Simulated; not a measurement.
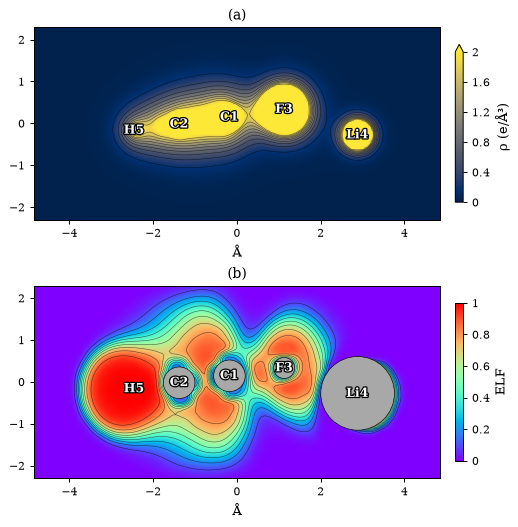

Figure 1: C₂HFLi (charge +1). (a) electron density; (b) electron localisation function on the molecular plane. Grey discs cover the atomic cores in the ELF map.

Geometry: PBE-D3(BJ)/def2-SVP.

The calculation used isolated molecule in a Gaussian basis; Kohn-Sham density functional theory, functional PBE0.

Input file:

```
basis:
  gaussian: {orbitals: def2-TZVPD}
crystal:
  periodic: [false, false, false]
  atoms:
    - symbol: C
      position_ang: [-1.594124, -0.070478, -1.961398]
    - symbol: C
      position_ang: [-1.269842, -1.237810, -1.978016]
    - symbol: F
      position_ang: [-1.948390, 1.200787, -1.937870]
    - symbol: Li
      position_ang: [-2.249033, 2.845778, -2.741261]
    - symbol: H
      position_ang: [-0.979729, -2.282631, -1.991834]
total_charge: 1
hamiltonian: {xc: pbe0}
output: {forces: true, orbitals: {seedname: orbitals}}
```

Run with:

```sh
dft run input.yaml --threads 1 --pin off --max-ram 2610MiB --events-out events.jsonl --progress --plain --runs-dir runs
```

Question: What do the fields say about this system?

Answer: The plane passes through C, F, Li and H nuclei.
C–C (1.21 Å): ρ is about 2.6 e/Å³ halfway; the ELF peaks at about 0.80 between the atoms: a multiple bond.
C–F (1.32 Å): ρ at the midpoint is about 2.4 e/Å³, with its minimum of 1.8 e/Å³ about 0.5 Å from C; the ELF peaks at about 0.85 between the atoms; a polar covalent bond.
Li–F (1.86 Å): the density is about 0.32 e/Å³ at the midpoint; the ELF peaks at about 0.85 in the valence shell of F, 0.5 Å from its nucleus, and is about 0.30 at the midpoint; a closed-shell, largely ionic contact.
C–H (1.08 Å): the density is about 2.1 e/Å³ at the midpoint; the ELF climbs to about 1 towards the hydrogen, as it does in any bond to H (a covalent bond by its length).

The run behind this (5 atoms in its input) took 3.9 s on one thread of Intel Xeon Platinum 8488C (Sapphire Rapids). The host was shared with other jobs. The program was a development build.
